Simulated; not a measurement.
## C2H8SSi2: molecular dynamics (part 1 of 4)

- system: C2H8SSi2
- method: RKS B3LYP-D4/def2-SVP

It belongs to a series of runs on one base structure; here: dynamics from the highest image of the converged band. Figures and captions count atoms from 1; the log counts them from 0 in places.

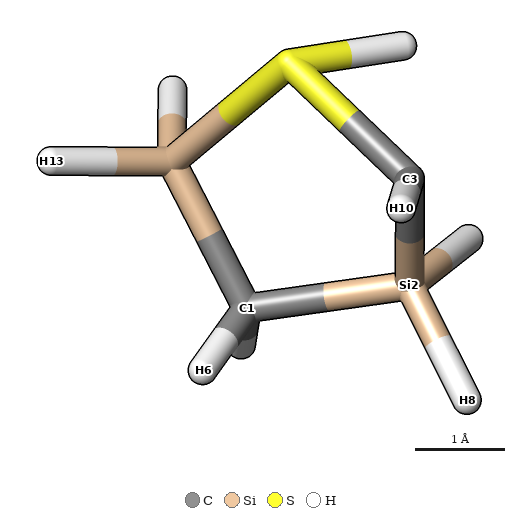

**Figure 1.** The input geometry (stick view, seen at a tilt; atoms are numbered from 1 in the order of the input).

**Input**
```yaml
crystal:
  periodic: [false, false, false]
  atoms:
    - { symbol: C, position_ang: [-0.576061, 0.804211, -0.871951] }
    - { symbol: Si, position_ang: [-1.020019, -0.961192, -0.209642] }
    - { symbol: C, position_ang: [-0.284906, -1.143678, 1.454271] }
    - { symbol: S, position_ang: [1.399722, -0.227923, 1.465263] }
    - { symbol: Si, position_ang: [1.16352, 1.183077, -0.323744] }
    - { symbol: H, position_ang: [-1.260177, 1.54632, -0.4264] }
    - { symbol: H, position_ang: [-0.660283, 0.866924, -1.970014] }
    - { symbol: H, position_ang: [-2.495555, -1.192578, -0.206741] }
    - { symbol: H, position_ang: [-0.397407, -1.874266, -1.225703] }
    - { symbol: H, position_ang: [-0.841071, -0.84477, 2.351302] }
    - { symbol: H, position_ang: [1.357966, -1.557773, 1.037947] }
    - { symbol: H, position_ang: [2.236092, 0.821672, -1.288325] }
    - { symbol: H, position_ang: [1.398582, 2.545374, 0.228436] }
basis:
  gaussian: { orbitals: def2-SVP }
hamiltonian:
  xc: b3lyp
  dispersion: d4
md:
  timestep: 0.5
  n_steps: 200
  ensemble: nve
  temperature: 100.0
  initial_velocities: maxwell_boltzmann
  seed: 5650
```

Run on 2 threads of AMD EPYC (Zen 5), 24 GiB of memory available, shared host.

Command:
```bash
dft run input.yaml --threads 2 --pin off --max-ram 3072MiB --backend cpu --events-out ev --progress --plain --runs-dir out
```

**What the program printed**
```
Engine: dft, x86_64-unknown-linux-gnu
Functional definition: B3LYP
  parameter a0 = 0.2
  parameter ax = 0.72
  parameter ac = 0.81
  exchange = (1 - a0 - ax)*slater_x + ax*b88_x + a0*exact_x
  correlation = (1 - ac)*vwn_rpa_c + ac*lyp_c
1288 factors; integrals over basis functions are off by at most 6.5e-4 eV
mean field evaluation 1: about -28772.4783 eV, gradient 6.7e1 eV
mean field evaluation 2: about -28731.0232 eV, gradient 1.2e2 eV
mean field evaluation 4: about -28783.6223 eV, gradient 1.1e1 eV
mean field evaluation 8: about -28783.9386 eV, gradient 1.5e-1 eV
mean field evaluation 16: about -28783.9386 eV, gradient 8.6e-5 eV
mean field -28783.93864125 eV, -1057.7902346117 hartree, gradient 8.6e-5 eV, S^2 0.000000; 0 other end points of the search recorded, 0 dependent functions left out
the calculation of the forces begins
reference -28783.93892087 eV, -1057.7902448875 hartree; 32, 32 occupied and 90, 90 virtual orbitals, 1288 factors
md step     0: t =     0.00 fs  T =   100.0 K  F+E_penalty+E_count = -28784.59950184 eV  E_kin = 0.142186 eV  conserved = -28784.45731584 eV  (27 SCF iters)
these checks for a lower state are left out or cut short: starts, cluster_reference, orbital_swaps, neighbouring_geometries, increment
1288 factors; integrals over basis functions are off by at most 6.4e-4 eV
mean field -28783.93594348 eV, -1057.7901354703 hartree, gradient 2.2e-5 eV, S^2 0.000000; 0 other end points of the search recorded, 0 dependent functions left out
the calculation of the forces begins
reference -28783.93622326 eV, -1057.7901457521 hartree; 32, 32 occupied and 90, 90 virtual orbitals, 1288 factors
md step     1: t =     0.50 fs  T =    98.1 K  F+E_penalty+E_count = -28784.59678585 eV  E_kin = 0.139514 eV  conserved = -28784.45727196 eV  (26 SCF iters)
[... from here on the SCF iterations and repeated set-up lines of each step are left out, up to the last step ...]
md step     2: t =     1.00 fs  T =    93.1 K  F+E_penalty+E_count = -28784.58954312 eV  E_kin = 0.132376 eV  conserved = -28784.45716675 eV  (26 SCF iters)
md step     3: t =     1.50 fs  T =    86.1 K  F+E_penalty+E_count = -28784.57939601 eV  E_kin = 0.122364 eV  conserved = -28784.45703164 eV  (26 SCF iters)
md step     4: t =     2.00 fs  T =    78.4 K  F+E_penalty+E_count = -28784.56844451 eV  E_kin = 0.111537 eV  conserved = -28784.45690727 eV  (25 SCF iters)
md step     5: t =     2.50 fs  T =    71.6 K  F+E_penalty+E_count = -28784.55862792 eV  E_kin = 0.101798 eV  conserved = -28784.45682985 eV  (26 SCF iters)
md step     6: t =     3.00 fs  T =    66.4 K  F+E_penalty+E_count = -28784.55116122 eV  E_kin = 0.094344 eV  conserved = -28784.45681679 eV  (25 SCF iters)
md step     7: t =     3.50 fs  T =    62.9 K  F+E_penalty+E_count = -28784.54626950 eV  E_kin = 0.089410 eV  conserved = -28784.45685950 eV  (25 SCF iters)
md step     8: t =     4.00 fs  T =    60.8 K  F+E_penalty+E_count = -28784.54331076 eV  E_kin = 0.086380 eV  conserved = -28784.45693070 eV  (26 SCF iters)
md step     9: t =     4.50 fs  T =    59.2 K  F+E_penalty+E_count = -28784.54118926 eV  E_kin = 0.084191 eV  conserved = -28784.45699802 eV  (26 SCF iters)
md step    10: t =     5.00 fs  T =    57.5 K  F+E_penalty+E_count = -28784.53885328 eV  E_kin = 0.081816 eV  conserved = -28784.45703714 eV  (26 SCF iters)
md step    11: t =     5.50 fs  T =    55.3 K  F+E_penalty+E_count = -28784.53567752 eV  E_kin = 0.078639 eV  conserved = -28784.45703843 eV  (27 SCF iters)
md step    12: t =     6.00 fs  T =    52.5 K  F+E_penalty+E_count = -28784.53162499 eV  E_kin = 0.074619 eV  conserved = -28784.45700599 eV  (26 SCF iters)
md step    13: t =     6.50 fs  T =    49.4 K  F+E_penalty+E_count = -28784.52719010 eV  E_kin = 0.070237 eV  conserved = -28784.45695307 eV  (26 SCF iters)
md step    14: t =     7.00 fs  T =    46.6 K  F+E_penalty+E_count = -28784.52319140 eV  E_kin = 0.066294 eV  conserved = -28784.45689712 eV  (26 SCF iters)
md step    15: t =     7.50 fs  T =    44.8 K  F+E_penalty+E_count = -28784.52050388 eV  E_kin = 0.063650 eV  conserved = -28784.45685377 eV  (28 SCF iters)
md step    16: t =     8.00 fs  T =    44.3 K  F+E_penalty+E_count = -28784.51981949 eV  E_kin = 0.062988 eV  conserved = -28784.45683119 eV  (27 SCF iters)
md step    17: t =     8.50 fs  T =    45.5 K  F+E_penalty+E_count = -28784.52150921 eV  E_kin = 0.064680 eV  conserved = -28784.45682920 eV  (27 SCF iters)
md step    18: t =     9.00 fs  T =    48.4 K  F+E_penalty+E_count = -28784.52562199 eV  E_kin = 0.068783 eV  conserved = -28784.45683920 eV  (27 SCF iters)
md step    19: t =     9.50 fs  T =    52.9 K  F+E_penalty+E_count = -28784.53202334 eV  E_kin = 0.075178 eV  conserved = -28784.45684554 eV  (27 SCF iters)
md step    20: t =    10.00 fs  T =    58.9 K  F+E_penalty+E_count = -28784.54064161 eV  E_kin = 0.083812 eV  conserved = -28784.45682991 eV  (30 SCF iters)
md step    21: t =    10.50 fs  T =    66.8 K  F+E_penalty+E_count = -28784.55175890 eV  E_kin = 0.094984 eV  conserved = -28784.45677525 eV  (26 SCF iters)
md step    22: t =    11.00 fs  T =    77.1 K  F+E_penalty+E_count = -28784.56627636 eV  E_kin = 0.109606 eV  conserved = -28784.45667060 eV  (28 SCF iters)
md step    23: t =    11.50 fs  T =    91.0 K  F+E_penalty+E_count = -28784.58588167 eV  E_kin = 0.129368 eV  conserved = -28784.45651393 eV  (29 SCF iters)
md step    24: t =    12.00 fs  T =   110.2 K  F+E_penalty+E_count = -28784.61307059 eV  E_kin = 0.156757 eV  conserved = -28784.45631382 eV  (28 SCF iters)
md step    25: t =    12.50 fs  T =   137.1 K  F+E_penalty+E_count = -28784.65101558 eV  E_kin = 0.194932 eV  conserved = -28784.45608337 eV  (28 SCF iters)
md step    26: t =    13.00 fs  T =   174.1 K  F+E_penalty+E_count = -28784.70336276 eV  E_kin = 0.247531 eV  conserved = -28784.45583196 eV  (27 SCF iters)
md step    27: t =    13.50 fs  T =   224.0 K  F+E_penalty+E_count = -28784.77410481 eV  E_kin = 0.318551 eV  conserved = -28784.45555418 eV  (27 SCF iters)
md step    28: t =    14.00 fs  T =   290.1 K  F+E_penalty+E_count = -28784.86768532 eV  E_kin = 0.412460 eV  conserved = -28784.45522547 eV  (27 SCF iters, 3 dispersion substeps)
md step    29: t =    14.50 fs  T =   375.9 K  F+E_penalty+E_count = -28784.98930859 eV  E_kin = 0.534480 eV  conserved = -28784.45482826 eV  (27 SCF iters, 3 dispersion substeps)
md step    30: t =    15.00 fs  T =   485.6 K  F+E_penalty+E_count = -28785.14489931 eV  E_kin = 0.690492 eV  conserved = -28784.45440715 eV  (27 SCF iters, 3 dispersion substeps)
md step    31: t =    15.50 fs  T =   622.9 K  F+E_penalty+E_count = -28785.33970937 eV  E_kin = 0.885624 eV  conserved = -28784.45408522 eV  (27 SCF iters, 3 dispersion substeps)
md step    32: t =    16.00 fs  T =   792.4 K  F+E_penalty+E_count = -28785.58074661 eV  E_kin = 1.126703 eV  conserved = -28784.45404357 eV  (27 SCF iters, 3 dispersion substeps)
md step    33: t =    16.50 fs  T =   999.2 K  F+E_penalty+E_count = -28785.87584475 eV  E_kin = 1.420788 eV  conserved = -28784.45505676 eV  (27 SCF iters, 3 dispersion substeps)
md step    34: t =    17.00 fs  T =  1235.1 K  F+E_penalty+E_count = -28786.21386441 eV  E_kin = 1.756100 eV  conserved = -28784.45776440 eV  (27 SCF iters, 3 dispersion substeps)
md step    35: t =    17.50 fs  T =  1475.7 K  F+E_penalty+E_count = -28786.56029869 eV  E_kin = 2.098192 eV  conserved = -28784.46210635 eV  (26 SCF iters, 3 dispersion substeps)
md step    36: t =    18.00 fs  T =  1685.0 K  F+E_penalty+E_count = -28786.86175612 eV  E_kin = 2.395843 eV  conserved = -28784.46591329 eV  (26 SCF iters, 3 dispersion substeps)
md step    37: t =    18.50 fs  T =  1836.4 K  F+E_penalty+E_count = -28787.07588213 eV  E_kin = 2.611164 eV  conserved = -28784.46471791 eV  (26 SCF iters, 5 dispersion substeps)
md step    38: t =    19.00 fs  T =  1947.7 K  F+E_penalty+E_count = -28787.22664814 eV  E_kin = 2.769341 eV  conserved = -28784.45730695 eV  (25 SCF iters, 5 dispersion substeps)
md step    39: t =    19.50 fs  T =  2079.7 K  F+E_penalty+E_count = -28787.41000760 eV  E_kin = 2.957081 eV  conserved = -28784.45292694 eV  (26 SCF iters, 5 dispersion substeps)
md step    40: t =    20.00 fs  T =  2262.1 K  F+E_penalty+E_count = -28787.67656499 eV  E_kin = 3.216453 eV  conserved = -28784.46011226 eV  (26 SCF iters, 5 dispersion substeps)
md step    41: t =    20.50 fs  T =  2436.2 K  F+E_penalty+E_count = -28787.93467257 eV  E_kin = 3.463997 eV  conserved = -28784.47067574 eV  (26 SCF iters, 5 dispersion substeps)
md step    42: t =    21.00 fs  T =  2513.1 K  F+E_penalty+E_count = -28788.04724894 eV  E_kin = 3.573264 eV  conserved = -28784.47398475 eV  (26 SCF iters, 5 dispersion substeps)
md step    43: t =    21.50 fs  T =  2457.2 K  F+E_penalty+E_count = -28787.96435282 eV  E_kin = 3.493830 eV  conserved = -28784.47052246 eV  (26 SCF iters, 5 dispersion substeps)
md step    44: t =    22.00 fs  T =  2293.5 K  F+E_penalty+E_count = -28787.72624326 eV  E_kin = 3.261061 eV  conserved = -28784.46518226 eV  (26 SCF iters, 5 dispersion substeps)
md step    45: t =    22.50 fs  T =  2070.5 K  F+E_penalty+E_count = -28787.40473318 eV  E_kin = 2.943919 eV  conserved = -28784.46081441 eV  (25 SCF iters, 5 dispersion substeps)
md step    46: t =    23.00 fs  T =  1832.4 K  F+E_penalty+E_count = -28787.06339754 eV  E_kin = 2.605430 eV  conserved = -28784.45796720 eV  (27 SCF iters, 5 dispersion substeps)
md step    47: t =    23.50 fs  T =  1595.8 K  F+E_penalty+E_count = -28786.72570734 eV  E_kin = 2.269071 eV  conserved = -28784.45663642 eV  (26 SCF iters, 5 dispersion substeps)
md step    48: t =    24.00 fs  T =  1370.4 K  F+E_penalty+E_count = -28786.40423198 eV  E_kin = 1.948534 eV  conserved = -28784.45569811 eV  (26 SCF iters, 5 dispersion substeps)
md step    49: t =    24.50 fs  T =  1169.2 K  F+E_penalty+E_count = -28786.11789375 eV  E_kin = 1.662436 eV  conserved = -28784.45545743 eV  (26 SCF iters, 5 dispersion substeps)
md step    50: t =    25.00 fs  T =   995.2 K  F+E_penalty+E_count = -28785.87063095 eV  E_kin = 1.415106 eV  conserved = -28784.45552529 eV  (25 SCF iters, 5 dispersion substeps)
md step    51: t =    25.50 fs  T =   847.4 K  F+E_penalty+E_count = -28785.66055618 eV  E_kin = 1.204829 eV  conserved = -28784.45572751 eV  (26 SCF iters, 5 dispersion substeps)
md step    52: t =    26.00 fs  T =   722.9 K  F+E_penalty+E_count = -28785.48385027 eV  E_kin = 1.027893 eV  conserved = -28784.45595775 eV  (31 SCF iters, 5 dispersion substeps)
md step    53: t =    26.50 fs  T =   619.1 K  F+E_penalty+E_count = -28785.33642905 eV  E_kin = 0.880281 eV  conserved = -28784.45614843 eV  (32 SCF iters, 5 dispersion substeps)
md step    54: t =    27.00 fs  T =   533.6 K  F+E_penalty+E_count = -28785.21494357 eV  E_kin = 0.758680 eV  conserved = -28784.45626400 eV  (31 SCF iters, 5 dispersion substeps)
md step    55: t =    27.50 fs  T =   464.9 K  F+E_penalty+E_count = -28785.11730182 eV  E_kin = 0.661006 eV  conserved = -28784.45629590 eV  (32 SCF iters, 5 dispersion substeps)
md step    56: t =    28.00 fs  T =   412.5 K  F+E_penalty+E_count = -28785.04279053 eV  E_kin = 0.586535 eV  conserved = -28784.45625533 eV  (32 SCF iters, 5 dispersion substeps)
md step    57: t =    28.50 fs  T =   376.8 K  F+E_penalty+E_count = -28784.99189795 eV  E_kin = 0.535733 eV  conserved = -28784.45616478 eV  (32 SCF iters, 5 dispersion substeps)
md step    58: t =    29.00 fs  T =   358.6 K  F+E_penalty+E_count = -28784.96596787 eV  E_kin = 0.509920 eV  conserved = -28784.45604752 eV  (32 SCF iters, 5 dispersion substeps)
md step    59: t =    29.50 fs  T =   359.3 K  F+E_penalty+E_count = -28784.96684113 eV  E_kin = 0.510923 eV  conserved = -28784.45591772 eV  (32 SCF iters, 5 dispersion substeps)
md step    60: t =    30.00 fs  T =   380.4 K  F+E_penalty+E_count = -28784.99663914 eV  E_kin = 0.540866 eV  conserved = -28784.45577357 eV  (31 SCF iters, 5 dispersion substeps)
md step    61: t =    30.50 fs  T =   423.5 K  F+E_penalty+E_count = -28785.05779432 eV  E_kin = 0.602196 eV  conserved = -28784.45559818 eV  (41 SCF iters, 5 dispersion substeps)
md step    62: t =    31.00 fs  T =   490.9 K  F+E_penalty+E_count = -28785.15331737 eV  E_kin = 0.697950 eV  conserved = -28784.45536764 eV  (31 SCF iters, 5 dispersion substeps)
md step    63: t =    31.50 fs  T =   585.2 K  F+E_penalty+E_count = -28785.28715647 eV  E_kin = 0.832082 eV  conserved = -28784.45507491 eV  (31 SCF iters, 5 dispersion substeps)
md step    64: t =    32.00 fs  T =   710.0 K  F+E_penalty+E_count = -28785.46431984 eV  E_kin = 1.009556 eV  conserved = -28784.45476425 eV  (31 SCF iters, 5 dispersion substeps)
md step    65: t =    32.50 fs  T =   869.0 K  F+E_penalty+E_count = -28785.69013224 eV  E_kin = 1.235536 eV  conserved = -28784.45459579 eV  (31 SCF iters, 5 dispersion substeps)
md step    66: t =    33.00 fs  T =  1062.6 K  F+E_penalty+E_count = -28785.96590781 eV  E_kin = 1.510914 eV  conserved = -28784.45499338 eV  (31 SCF iters, 5 dispersion substeps)
md step    67: t =    33.50 fs  T =  1279.4 K  F+E_penalty+E_count = -28786.27609565 eV  E_kin = 1.819096 eV  conserved = -28784.45699931 eV  (31 SCF iters, 5 dispersion substeps)
md step    68: t =    34.00 fs  T =  1512.3 K  F+E_penalty+E_count = -28786.61181752 eV  E_kin = 2.150313 eV  conserved = -28784.46150454 eV  (31 SCF iters, 5 dispersion substeps)
md step    69: t =    34.50 fs  T =  1722.5 K  F+E_penalty+E_count = -28786.92095657 eV  E_kin = 2.449181 eV  conserved = -28784.47177563 eV  (27 SCF iters, 5 dispersion substeps)
md step    70: t =    35.00 fs  T =  1808.9 K  F+E_penalty+E_count = -28787.06102272 eV  E_kin = 2.572001 eV  conserved = -28784.48902169 eV  (27 SCF iters, 5 dispersion substeps)
md step    71: t =    35.50 fs  T =  1633.7 K  F+E_penalty+E_count = -28786.82644865 eV  E_kin = 2.322939 eV  conserved = -28784.50350918 eV  (26 SCF iters, 5 dispersion substeps)
md step    72: t =    36.00 fs  T =  1154.9 K  F+E_penalty+E_count = -28786.12344892 eV  E_kin = 1.642113 eV  conserved = -28784.48133542 eV  (27 SCF iters, 5 dispersion substeps)
md step    73: t =    36.50 fs  T =   700.0 K  F+E_penalty+E_count = -28785.41275797 eV  E_kin = 0.995338 eV  conserved = -28784.41742038 eV  (27 SCF iters, 5 dispersion substeps)
md step    74: t =    37.00 fs  T =   820.1 K  F+E_penalty+E_count = -28785.58728791 eV  E_kin = 1.166043 eV  conserved = -28784.42124499 eV  (26 SCF iters, 5 dispersion substeps)
md step    75: t =    37.50 fs  T =  1478.4 K  F+E_penalty+E_count = -28786.59125924 eV  E_kin = 2.102063 eV  conserved = -28784.48919630 eV  (26 SCF iters, 5 dispersion substeps)
md step    76: t =    38.00 fs  T =  2083.1 K  F+E_penalty+E_count = -28787.47275424 eV  E_kin = 2.961876 eV  conserved = -28784.51087824 eV  (26 SCF iters, 5 dispersion substeps)
md step    77: t =    38.50 fs  T =  2311.8 K  F+E_penalty+E_count = -28787.78142435 eV  E_kin = 3.287012 eV  conserved = -28784.49441281 eV  (26 SCF iters, 5 dispersion substeps)
md step    78: t =    39.00 fs  T =  2228.1 K  F+E_penalty+E_count = -28787.64329777 eV  E_kin = 3.168047 eV  conserved = -28784.47525114 eV  (25 SCF iters, 5 dispersion substeps)
md step    79: t =    39.50 fs  T =  1991.6 K  F+E_penalty+E_count = -28787.29516205 eV  E_kin = 2.831709 eV  conserved = -28784.46345260 eV  (26 SCF iters, 5 dispersion substeps)
md step    80: t =    40.00 fs  T =  1721.3 K  F+E_penalty+E_count = -28786.90522937 eV  E_kin = 2.447426 eV  conserved = -28784.45780319 eV  (26 SCF iters, 5 dispersion substeps)
md step    81: t =    40.50 fs  T =  1459.6 K  F+E_penalty+E_count = -28786.53048705 eV  E_kin = 2.075302 eV  conserved = -28784.45518517 eV  (24 SCF iters, 5 dispersion substeps)
md step    82: t =    41.00 fs  T =  1229.2 K  F+E_penalty+E_count = -28786.20229318 eV  E_kin = 1.747682 eV  conserved = -28784.45461081 eV  (25 SCF iters, 5 dispersion substeps)
md step    83: t =    41.50 fs  T =  1042.9 K  F+E_penalty+E_count = -28785.93780975 eV  E_kin = 1.482880 eV  conserved = -28784.45492984 eV  (27 SCF iters, 5 dispersion substeps)
md step    84: t =    42.00 fs  T =   897.5 K  F+E_penalty+E_count = -28785.73164483 eV  E_kin = 1.276110 eV  conserved = -28784.45553442 eV  (27 SCF iters, 5 dispersion substeps)
md step    85: t =    42.50 fs  T =   786.0 K  F+E_penalty+E_count = -28785.57366080 eV  E_kin = 1.117579 eV  conserved = -28784.45608185 eV  (27 SCF iters, 5 dispersion substeps)
md step    86: t =    43.00 fs  T =   702.1 K  F+E_penalty+E_count = -28785.45477812 eV  E_kin = 0.998353 eV  conserved = -28784.45642484 eV  (27 SCF iters, 5 dispersion substeps)
md step    87: t =    43.50 fs  T =   641.9 K  F+E_penalty+E_count = -28785.36926347 eV  E_kin = 0.912718 eV  conserved = -28784.45654498 eV  (27 SCF iters, 5 dispersion substeps)
md step    88: t =    44.00 fs  T =   603.8 K  F+E_penalty+E_count = -28785.31502617 eV  E_kin = 0.858535 eV  conserved = -28784.45649149 eV  (27 SCF iters, 5 dispersion substeps)
md step    89: t =    44.50 fs  T =   588.3 K  F+E_penalty+E_count = -28785.29283870 eV  E_kin = 0.836500 eV  conserved = -28784.45633836 eV  (27 SCF iters, 5 dispersion substeps)
md step    90: t =    45.00 fs  T =   597.1 K  F+E_penalty+E_count = -28785.30514949 eV  E_kin = 0.848991 eV  conserved = -28784.45615845 eV  (27 SCF iters, 5 dispersion substeps)
md step    91: t =    45.50 fs  T =   632.2 K  F+E_penalty+E_count = -28785.35490485 eV  E_kin = 0.898897 eV  conserved = -28784.45600829 eV  (28 SCF iters, 5 dispersion substeps)
md step    92: t =    46.00 fs  T =   695.4 K  F+E_penalty+E_count = -28785.44463554 eV  E_kin = 0.988717 eV  conserved = -28784.45591841 eV  (27 SCF iters, 5 dispersion substeps)
md step    93: t =    46.50 fs  T =   787.7 K  F+E_penalty+E_count = -28785.57595936 eV  E_kin = 1.120066 eV  conserved = -28784.45589383 eV  (27 SCF iters, 5 dispersion substeps)
md step    94: t =    47.00 fs  T =   909.8 K  F+E_penalty+E_count = -28785.74950295 eV  E_kin = 1.293579 eV  conserved = -28784.45592435 eV  (26 SCF iters, 5 dispersion substeps)
md step    95: t =    47.50 fs  T =  1061.3 K  F+E_penalty+E_count = -28785.96506763 eV  E_kin = 1.509056 eV  conserved = -28784.45601174 eV  (27 SCF iters, 5 dispersion substeps)
md step    96: t =    48.00 fs  T =  1241.7 K  F+E_penalty+E_count = -28786.22165958 eV  E_kin = 1.765453 eV  conserved = -28784.45620691 eV  (27 SCF iters, 5 dispersion substeps)
md step    97: t =    48.50 fs  T =  1448.8 K  F+E_penalty+E_count = -28786.51672213 eV  E_kin = 2.060033 eV  conserved = -28784.45668882 eV  (26 SCF iters, 3 dispersion substeps)
md step    98: t =    49.00 fs  T =  1676.3 K  F+E_penalty+E_count = -28786.84151715 eV  E_kin = 2.383491 eV  conserved = -28784.45802615 eV  (27 SCF iters, 3 dispersion substeps)
md step    99: t =    49.50 fs  T =  1900.8 K  F+E_penalty+E_count = -28787.16370838 eV  E_kin = 2.702707 eV  conserved = -28784.46100126 eV  (26 SCF iters, 3 dispersion substeps)
md step   100: t =    50.00 fs  T =  2110.6 K  F+E_penalty+E_count = -28787.46830567 eV  E_kin = 3.001048 eV  conserved = -28784.46725807 eV  (27 SCF iters, 3 dispersion substeps)
md step   101: t =    50.50 fs  T =  2246.2 K  F+E_penalty+E_count = -28787.67469122 eV  E_kin = 3.193753 eV  conserved = -28784.48093795 eV  (26 SCF iters, 3 dispersion substeps)
```

The B3LYP-D4/def2-SVP dynamics run behind this (13 atoms in its input) took 5.1 min on 2 threads of AMD EPYC 9B45 (Zen 5). The machine was shared, and the program was a development build.
